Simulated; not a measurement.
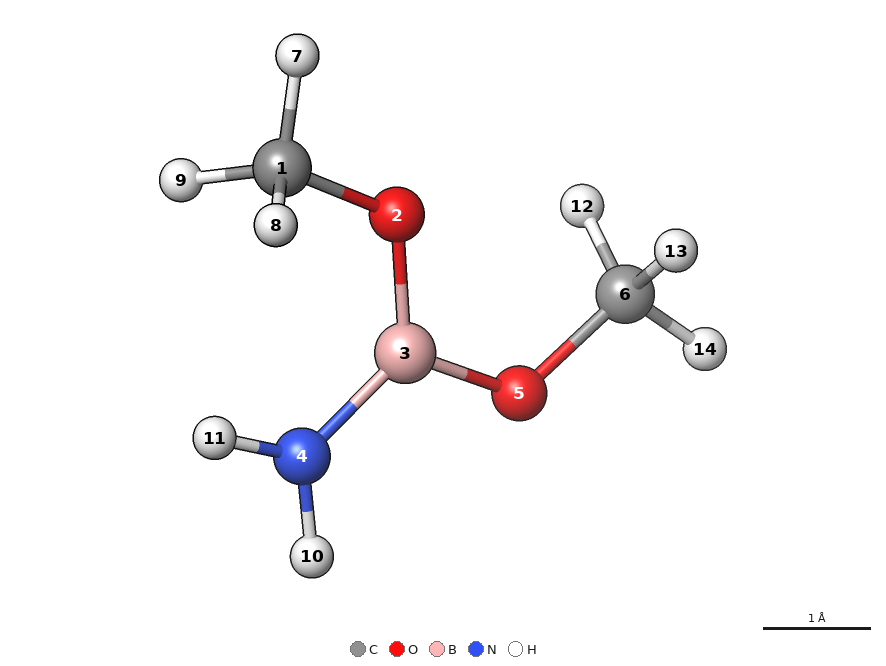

The atoms are numbered. The geometry was computed by an optimisation with PBE0-D4/def2-TZVP.

List the bonds and their lengths.

| bond | length (Å) | order |
| --- | --- | --- |
| C1–O2 | 1.403 | single |
| C1–H7 | 1.091 | single |
| C1–H8 | 1.096 | single |
| C1–H9 | 1.096 | single |
| O2–B3 | 1.373 | single |
| B3–N4 | 1.412 | single |
| B3–O5 | 1.368 | single |
| N4–H10 | 1.003 | single |
| N4–H11 | 1.002 | single |
| O5–C6 | 1.408 | single |
| C6–H12 | 1.094 | single |
| C6–H13 | 1.094 | single |
| C6–H14 | 1.091 | single |

Cost: a run of the PBE0-D4/def2-TZVP relaxation behind this (14 atoms in its input) took 76 s of wall time on 8 threads of Arm Neoverse V1. The host was shared with other jobs. The program was a development build.
